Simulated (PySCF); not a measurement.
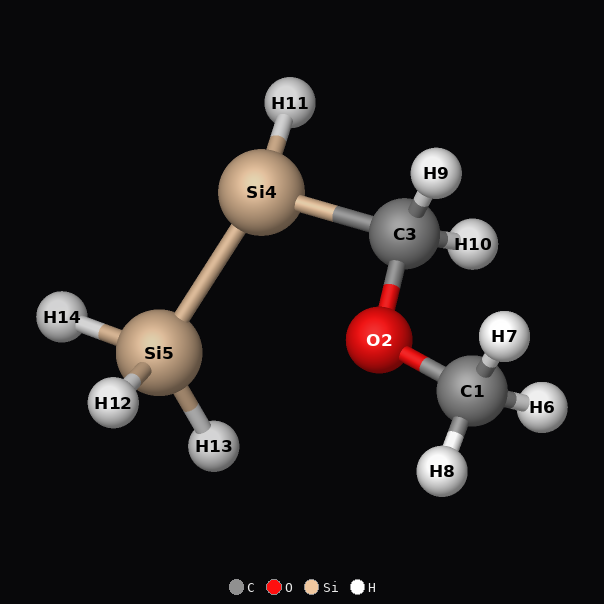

Charge 0, doublet. Computed geometry: GFN2-xTB optimisation. No frequency run is at hand to confirm it as a minimum. Level of theory: UKS B3LYP, pcH-1 on C H O Si, non-relativistic (PySCF 2.14.0). Fermi-contact and spin-dipolar terms alone, no spin-orbit part.

Which nucleus has the largest dipolar (anisotropic) hyperfine coupling?

Answer. 29Si at Si4: principal values −173.1, 85.6, 87.5 MHz.

List the isotropic and dipolar parts for the nuclei with the largest dipolar parts, one of each equivalent set.

```tsv
atom	isotope	a_iso (MHz)	dipolar part (MHz)
Si4	29Si	−373.1	−173.1, 85.6, 87.5
H11	1H	16.9	−10.0, 1.9, 8.1
Si5	29Si	−39.4	−9.3, 2.8, 6.6
H9	1H	19.3	−3.6, −2.6, 6.2
C3	13C	0.0	−2.6, −2.0, 4.6
H12	1H	7.1	−2.7, −1.3, 4.0
H14	1H	−3.4	−2.6, −1.3, 3.9
H10	1H	47.3	−3.3, −0.3, 3.6
```

The geometry is semi-empirical. Around Si such bond lengths and angles can be off by a tenth of an ångström or more and by several degrees, and values that hang on the shape move with them.

Timing: the PySCF run behind this (14 atoms in its input) took 52 s of wall time on one thread of Arm Neoverse V2, with a peak memory of 0.89 GiB. The host was shared with other jobs.
